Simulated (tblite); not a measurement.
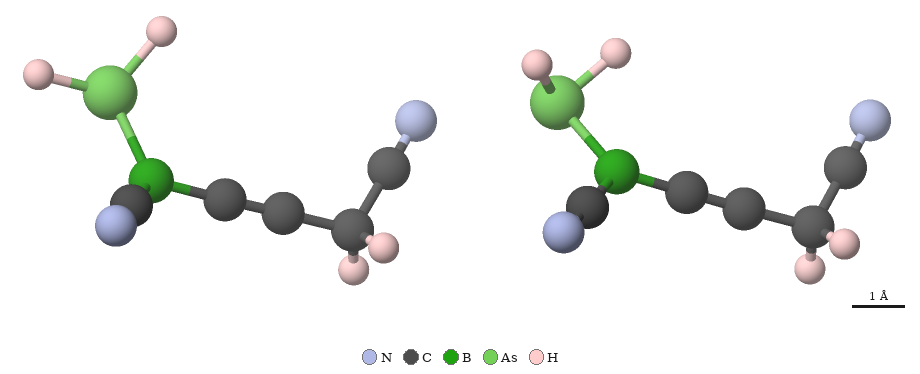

Two geometries of C₅H₄AsBN₂, drawn at one scale. One is the start of a relaxation, the other its converged end. A ball-and-stick model, seen at a tilt.

Level of theory: GFN2-xTB geometry optimisation, gas phase in tblite. 

Which geometry has the lower energy?

The right one is the relaxed one. The atom that moves furthest after the best rigid fit is an H atom (0.92 Å). Largest moves by element: H 0.92 Å, N 0.38 Å, As 0.33 Å, B 0.21 Å, C 0.16 Å. Near-neighbour distances that change, for instance: B–C 1.551 → 1.492 Å, As–H 1.557 → 1.500 Å, C–C 1.492 → 1.447 Å, B–C 1.546 → 1.515 Å. Among the angles between lasting bonds that change: H–As–H 114.4° → 91.6°, B–As–H 113.5° → 94.2°, B–As–H 112.3° → 93.9°. After 97 geometry steps the energy has fallen by 114.8 kJ/mol.

The GFN2-xTB geometry optimisation behind this (13 atoms in its input) took 1.1 s of wall time on one thread of Arm Neoverse N1, with a peak memory of 0.18 GiB. The host was shared, so the time is rough.
